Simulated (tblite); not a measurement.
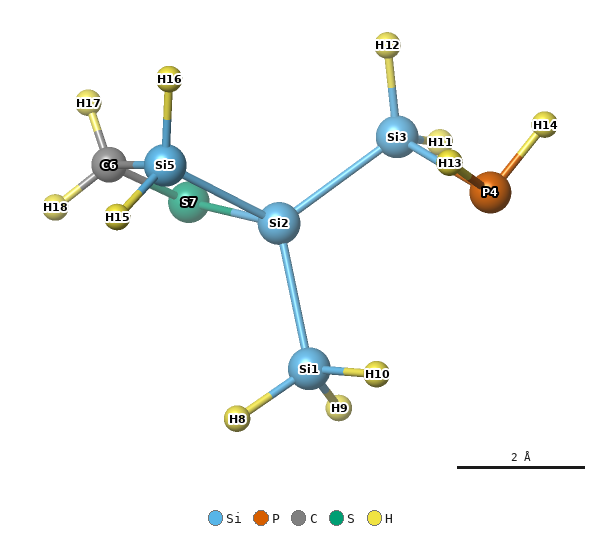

*The structure as given in the input (ball-and-stick view, seen on its broad side; atoms are numbered from 1 in the order of the input).*

## Run report: CH11PSSi4, frequency calculation

- system: CH11PSSi4
- method: GFN2-xTB harmonic vibrations, gas phase (tblite 0.8.0)

It belongs to a series of runs on one base structure; here: H on Si replaced by PH2.

Input file
```
{"job": {"kind": "ir", "xc": "GFN2-xTB", "basis": "xTB"}, "charge": 0, "multiplicity": 1}
Si    -0.815154    -1.279705     1.909493
Si    -0.298276    -0.251829    -0.145858
Si     1.695584    -0.973436    -1.138985
P      3.056561    -1.066487     0.636191
Si    -0.931853     2.003267    -0.487411
C     -2.279827     1.233343    -1.611530
S     -1.934859    -0.568556    -1.600493
H     -1.920376    -0.630476     2.621637
H     -1.153436    -2.697411     1.781435
H      0.391292    -1.150952     2.727679
H      1.737572    -2.332446    -1.694145
H      2.285105    -0.116850    -2.183744
H      3.139930     0.302551     0.786127
H      4.220516    -1.108430    -0.092748
H     -1.560964     2.784660     0.582835
H     -0.093862     2.923622    -1.265354
H     -2.251108     1.563217    -2.646957
H     -3.295603     1.372234    -1.248868
```

The first line tells a small driver script what to run in tblite; the rest is the geometry in Å.

Hardware: 1 CPU thread, shared host.

Run as:
```bash
OMP_NUM_THREADS=1 python <driver script> task.json out
```

What the program printed
```
mode    cm-1     km/mol
  1      28.3      1.91
  2      47.7      0.30
  3      52.4      0.90
  4      60.4      0.05
  5      73.2      0.53
  6      86.7      3.59
  7     106.6     20.91
  8     113.3      4.13
  9     129.0      4.17
 10     262.1      7.84
 11     315.0      5.33
 12     321.0      5.15
 13     337.3      6.79
 14     382.0     13.87
 15     406.2     14.09
 16     436.6      3.31
 17     454.0      1.17
 18     484.6     49.45
 19     499.6     16.49
 20     502.0     22.74
 21     524.1     16.09
 22     585.9    527.80
 23     595.4    174.39
 24     668.9     65.26
 25     687.5    142.41
 26     704.3    119.13
 27     713.8     18.56
 28     746.7     24.11
 29     750.3    704.03
 30     783.3     52.33
 31     787.0    347.22
 32     799.1    118.22
 33     807.4    167.29
 34    1036.9      6.78
 35    1155.8      5.05
 36    1161.1     15.52
 37    1456.5      0.81
 38    2138.9    158.99
 39    2195.9     75.49
 40    2200.6    306.71
 41    2211.2    131.55
 42    2228.6    331.94
 43    2251.4    175.80
 44    2256.7    273.15
 45    2335.3    122.61
 46    2442.7    103.40
 47    2990.2     13.98
 48    3004.4      6.50
```

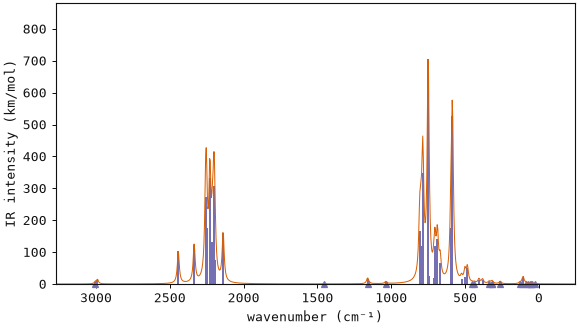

*Harmonic infrared spectrum, unscaled: sticks (degenerate modes added up, dark ones marked on the axis) with a Lorentzian envelope of 16 cm⁻¹ full width, scaled to the tallest stick.*

48 modes from 28 to 3004 cm⁻¹, none imaginary. The strongest line is at 750 cm⁻¹ (704 km/mol).

Results in brief

| quantity | value |
| --- | --- |
| outcome | converged |
| total energy | −555.1830 eV |
| zero-point energy | 64.7850 kcal/mol |
| wall time | 2.4 s |
| peak memory | 0.18 GiB |

Hardware: one thread of Arm Neoverse N1. The machine was shared with other jobs.
